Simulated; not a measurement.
AlNH5OF: several calculations on one system

**1. Relaxation**

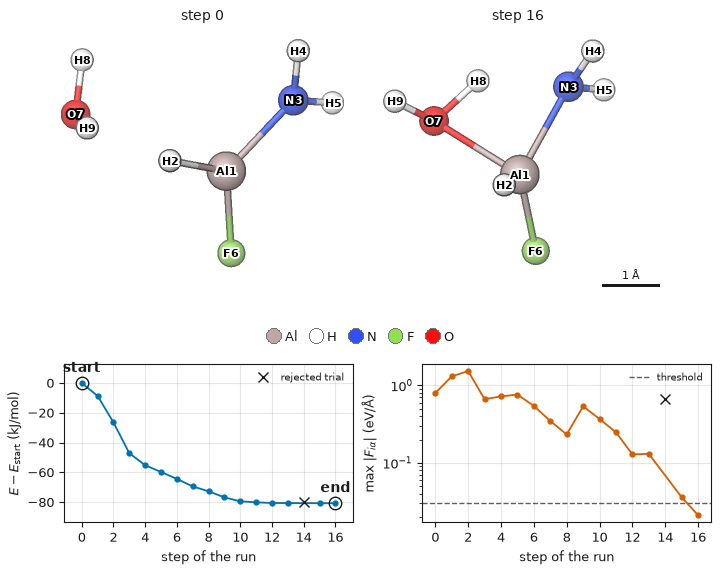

First and last geometry of a relaxation of AlNH₅OF, with the history of the run. A ball-and-stick model, seen face on.

The run was meant to prepare an end point of a later path (reaction) calculation, from a guessed geometry; whether the relaxed structure still is that end point isn't judged here.

All numbers below come from RKS PBE/def2-SVP. (no spin polarisation; force threshold 0.03 eV/Å; at most 50 steps)

> What do the curves and the structures tell?

It converged. The energy falls by 80.7 kJ/mol in 15 accepted moves (16 points after the start). Largest force component: 0.8 eV/Å at the start, 0.021 eV/Å at the end. The line search rejected the trial step at point 14 of the run, counted from 0. The largest move after the best rigid fit is that of H8, 1.49 Å. By element the largest moves are H 1.49 Å, O 0.78 Å, N 0.76 Å, Al 0.40 Å, F 0.19 Å. Some distances before and after: Al1–H8 3.329 → 2.045 Å, Al1–O7 2.965 → 1.975 Å, Al1–N3 1.777 → 1.884 Å, O7–H8 0.980 → 1.065 Å. New bonds form, among them: Al1–O7 (2.96 → 1.98 Å). Among the angles between lasting bonds that change: H8–O7–H9 102.0° → 110.0°, Al1–N3–H5 125.3° → 118.9°, Al1–N3–H4 124.7° → 120.2°. Cost: 27 s on 2 threads of Arm Neoverse V1 (shared host), peak memory 0.14 GiB.

**2. Relaxation**

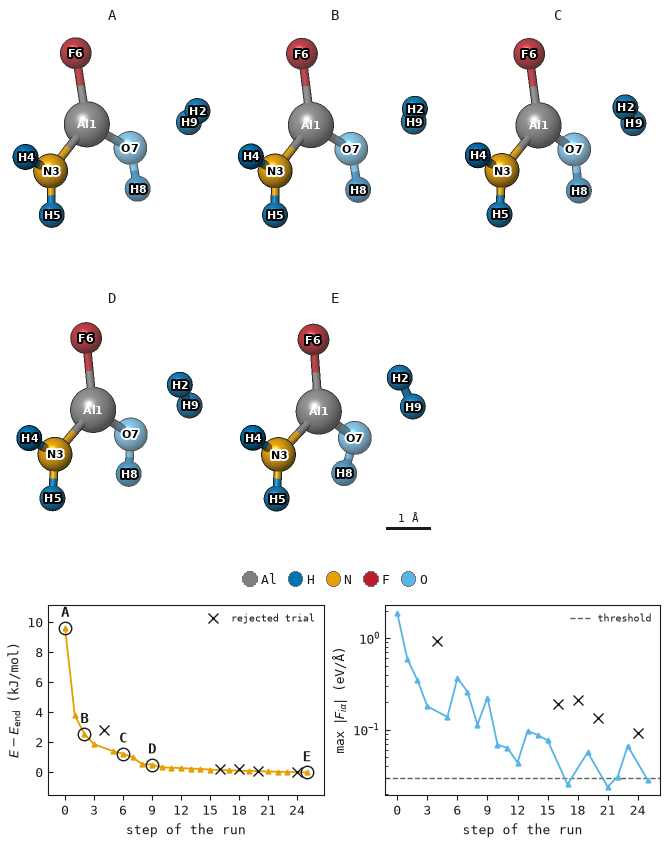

Frames of a relaxation of AlNH$_{5}$OF, marked on the history of the run. Style: ball-and-stick. Shown at a tilt.

The run was meant to prepare an end point of a later path (reaction) calculation, from a guessed geometry; whether the relaxed structure still is that end point isn't judged here.

Theory: RKS PBE/def2-SVP.

Input
```yaml
crystal:
  periodic: [false, false, false]
  atoms:
    - { symbol: Al, position_ang: [0.078948, 0.60671, -0.290665] }
    - { symbol: H, position_ang: [-0.03945, -0.28225, 2.318128] }
    - { symbol: "N", position_ang: [1.634294, 0.064802, -0.942096] }
    - { symbol: H, position_ang: [1.757499, -0.7963, -1.476751] }
    - { symbol: H, position_ang: [2.522109, 0.554612, -0.839421] }
    - { symbol: F, position_ang: [-1.296909, -0.270728, -0.661285] }
    - { symbol: O, position_ang: [-0.140544, 2.079663, 0.638412] }
    - { symbol: H, position_ang: [0.635614, 2.608886, 0.871936] }
    - { symbol: H, position_ang: [-0.076761, 0.402605, 2.084443] }
basis:
  gaussian: { orbitals: def2-SVP }
hamiltonian:
  xc: pbe
relax:
  f_tol: 0.03
  max_steps: 50
```

Command:
```bash
dft run input.yaml --threads 2 --pin off --max-ram 3072MiB --backend cpu --events-out ev --progress --plain --runs-dir out
```

What happens along the run?

Answer. The largest move after the best rigid fit is that of H2, 0.61 Å. Largest moves by element: H 0.61 Å, F 0.35 Å, Al 0.23 Å, O 0.17 Å, N 0.11 Å. Some distances before and after: Al1–H2 2.759 → 2.260 Å, Al1–H9 2.389 → 2.305 Å, H2–H9 0.725 → 0.775 Å, Al1–O7 1.755 → 1.716 Å. Among the angles between lasting bonds that change: Al1–O7–H8 119.1° → 123.4°, N3–Al1–F6 118.7° → 116.6°. Among other motions, groups turn about Al1–O7 by about 30°. After 20 accepted moves (25 points after the start) the energy has fallen by 9.63 kJ/mol. Largest force component: 1.9 eV/Å at the start, 0.028 eV/Å at the end. The line search rejected the trial steps at points 4, 16, 18, 20, 24 of the run, counted from 0. The forces were under the threshold at step 17 (counted from 0), but the run went on from there. The run took 40 s on 2 threads of Arm Neoverse V1 (shared host), peak memory 0.14 GiB. From step 0 to 2: H2 moves most (0.17 Å), energy −7.08 kJ/mol. From step 2 to 6: H2 moves most (0.29 Å), energy −1.30 kJ/mol. From step 6 to 9: H8 moves most (0.15 Å), energy −0.72 kJ/mol. From step 9 to 25: H9 moves most (0.24 Å), energy −0.52 kJ/mol.

```tsv
step	E − E(0), kJ/mol	largest force component, eV/Å	note
0	0.00	1.8622	
1	-5.82	0.5914	
2	-7.08	0.3498	
3	-7.76	0.1800	
4	-6.78	0.9218	rejected
5	-8.23	0.1378	
6	-8.39	0.3653	
7	-8.63	0.2611	
8	-9.10	0.1134	
9	-9.11	0.2246	
10	-9.30	0.0689	
11	-9.33	0.0629	
12	-9.35	0.0437	
13	-9.38	0.0967	
14	-9.40	0.0877	
15	-9.45	0.0764	
16	-9.42	0.1927	rejected
17	-9.50	0.0252	
18	-9.41	0.2130	rejected
19	-9.54	0.0566	
20	-9.54	0.1342	rejected
21	-9.57	0.0238	
22	-9.59	0.0307	
23	-9.61	0.0664	
24	-9.61	0.0913	rejected
25	-9.63	0.0281
```

Limits of the set-up: the start holds two separate molecules, 2.2 Å apart at their closest, whose relative position is a soft coordinate and is computed without a dispersion correction.

**3. Path**

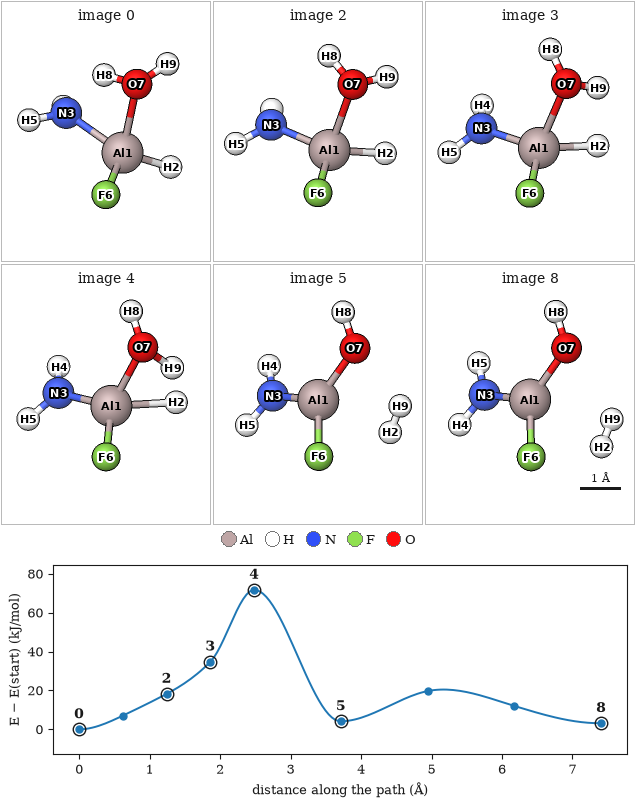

A search for the minimum-energy path of AlNH₅OF by the nudged elastic band. Images are numbered from 0 (start) to 8 (end). A ball-and-stick model, seen at a tilt.

Method: RKS PBE/def2-SVP. Run with 7 movable images; climbing image; force threshold 0.05 eV/Å; iteration limit 60; starting path through a guess of the saddle point.

> Describe the mechanism and the energy profile.

The path has more than one stage, and so few images may leave a stage unresolved. Breaking: Al1–H2 (1.60 → 1.78 at the top → 2.26 Å), O7–H9 (0.98 → 1.24 at the top → 2.60 Å). Forming: H2–H9 (3.04 → 1.09 at the top → 0.78 Å). The energy climbs by 71.8 kJ/mol to image 4 and then falls by 68.6 kJ/mol, so the end point sits at +3.2 kJ/mol. The profile has 2 maxima (images 4, 6) with a dip at image 5 (+4.1 kJ/mol), so the process runs in steps. The band converged in 28 iterations. The largest component of the band force went from 41 to 0.041 eV/Å. The climbing image converged on the top of the path. Its vibrational analysis gives one imaginary mode (991i cm⁻¹), as a transition state must have.

The run took 4 min on 2 threads of Arm Neoverse V1, with other jobs on the host, peak memory 0.12 GiB.
